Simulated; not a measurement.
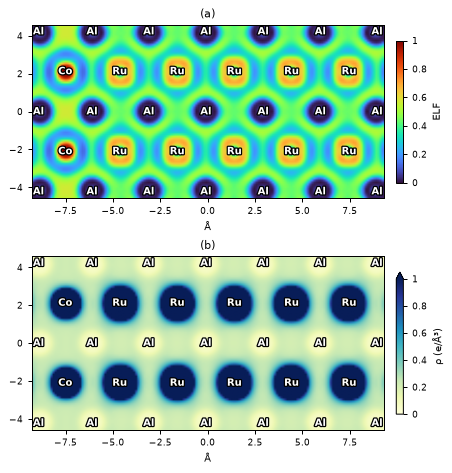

*Al$_{6}$CoRu$_{5}$. (a) electron localisation function; (b) valence electron density on the (110) plane of the conventional cell.*

Space group P4/mmm; a structure generated by program, which may or may not match a known phase; computed pressure about −5 GPa in this cell; computed without spin polarisation.

The calculation used DFT r2SCAN, scalar-relativistic, plane waves, PAW.

The density is the valence pseudo-density of a PAW calculation; it isn't the true density close to the nuclei.

```yaml
crystal:
  lattice:
    - [2.98486, 0.00000, 0.00000]
    - [0.00000, 2.98486, 0.00000]
    - [0.00000, 0.00000, 17.86331]
  atoms:
    - { symbol: Al, position: [0.00000, 0.00000, 0.92091] }
    - { symbol: Al, position: [0.00000, 0.00000, 0.07909] }
    - { symbol: Al, position: [0.00000, 0.00000, 0.24661] }
    - { symbol: Al, position: [0.00000, 0.00000, 0.41534] }
    - { symbol: Al, position: [0.00000, 0.00000, 0.58466] }
    - { symbol: Al, position: [0.00000, 0.00000, 0.75339] }
    - { symbol: Co, position: [0.50000, 0.50000, 0.00000] }
    - { symbol: Ru, position: [0.50000, 0.50000, 0.16133] }
    - { symbol: Ru, position: [0.50000, 0.50000, 0.33112] }
    - { symbol: Ru, position: [0.50000, 0.50000, 0.50000] }
    - { symbol: Ru, position: [0.50000, 0.50000, 0.66888] }
    - { symbol: Ru, position: [0.50000, 0.50000, 0.83867] }
```

### Interpret the plot.

- The plane passes through Al, Co and Ru nuclei.
- Al–Co (2.54 Å): ρ is about 0.28 e/Å³ halfway; the ELF is about 0.40 at the midpoint.
- Al–Ru (2.57 Å): the density is about 0.37 e/Å³ at the midpoint; the ELF is about 0.40 at the midpoint.
- Al–Al (2.83 Å): ρ is about 0.22 e/Å³ halfway; the ELF reaches about 0.55 near the midpoint.
- Co–Ru (2.88 Å): the density is about 0.29 e/Å³ at the midpoint; the ELF is about 0.40 at the midpoint.
- Between the atoms the lowest density in this plane is 0.21 e/Å³.
- The features right at Co and Ru lie inside the PAW spheres, where the map follows smoothed inner orbitals and isn't to be read closely.

The r2SCAN single point behind this (12 atoms in its input) needed 72 s on 4 threads of Arm Neoverse V1, with a peak memory of 1.6 GiB. The command was `dft run input.yaml --threads 4 --pin off --max-ram 8192MiB --backend cpu --events-out ev --progress --plain --runs-dir out`. The host was shared with other jobs. The program was a development build.
